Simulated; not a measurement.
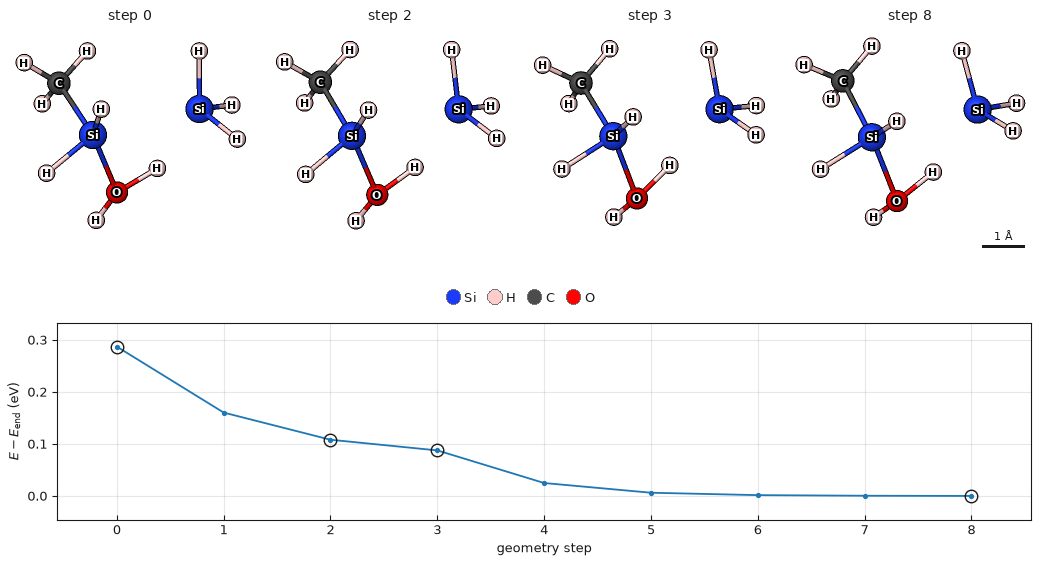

Frames of a constrained relaxation of CH$_{10}$OSi$_{2}$, marked on the history of the run. The picture is a ball-and-stick view, seen face on.

The reaction that was planned forms Si1–O7, Si2–H6 and breaks Si1–Si2, H6–O7 (atoms numbered from 1 in input order).

The calculation used RKS PBE0-D4/def2-SVP.

Input file:
```yaml
crystal:
  periodic: [false, false, false]
  atoms:
    - {symbol: Si, position_ang: [0.269900, -0.951000, 0.210800]}
    - {symbol: Si, position_ang: [-0.433200, 1.408500, 1.228700]}
    - {symbol: H, position_ang: [-0.514900, -1.538200, 1.316900]}
    - {symbol: H, position_ang: [1.189500, -2.103500, 0.007100]}
    - {symbol: C, position_ang: [-0.767200, -0.896100, -1.379900]}
    - {symbol: H, position_ang: [1.137400, 1.050200, 0.139300]}
    - {symbol: O, position_ang: [1.739200, 0.154000, -0.211400]}
    - {symbol: H, position_ang: [0.120700, 1.603300, 2.578300]}
    - {symbol: H, position_ang: [-1.865200, 1.165800, 1.427300]}
    - {symbol: H, position_ang: [-0.416400, 2.770900, 0.644700]}
    - {symbol: H, position_ang: [-1.270000, -1.844600, -1.522600]}
    - {symbol: H, position_ang: [-0.151000, -0.722800, -2.255900]}
    - {symbol: H, position_ang: [-1.529900, -0.127000, -1.355900]}
    - {symbol: H, position_ang: [2.491100, 0.030600, -0.827300]}
basis:
  gaussian: {orbitals: def2-SVP}
hamiltonian: {xc: pbe0, dispersion: d4}
relax: {f_tol: 0.04, max_steps: 150, escape_saddle: false, constraints: [{distance: [0, 6]}, {distance: [1, 5]}, {distance: [0, 1]}, {distance: [5, 6]}]}
```

Command:
```bash
dft run in.yaml --threads 8 --pin off --events-out ev --progress --plain --max-ram 19148MiB
```

> Describe the path.

The largest move after the best rigid fit is that of H3, 0.48 Å. By element the largest moves are H 0.48 Å, O 0.27 Å, Si 0.12 Å, C 0.11 Å. Near-neighbour distances that change, for instance: Si2–H8 1.472 → 1.503 Å, Si2–H10 1.482 → 1.510 Å, Si1–H4 1.488 → 1.511 Å, Si1–C5 1.900 → 1.878 Å. Bond angles that change, for instance: H3–Si1–O7 144.5° → 120.9°, Si1–O7–H14 131.7° → 119.2°, H6–O7–H14 134.5° → 122.5°. After 8 geometry steps the energy has fallen by 0.287 eV. The largest force component left free by the constraints goes from 1.3 to 0.015 eV/Å. From step 0 to 2: H9 moves most (0.19 Å), energy −0.179 eV. From step 2 to 3: H3 moves most (0.20 Å), energy −0.021 eV. From step 3 to 8: H9 moves most (0.19 Å), energy −0.088 eV.

Run time: the PBE0-D4/def2-SVP run behind this (14 atoms in its input) took 8.5 s of wall time on 8 threads of Arm Neoverse V2. The host was shared, and the program was a development build.
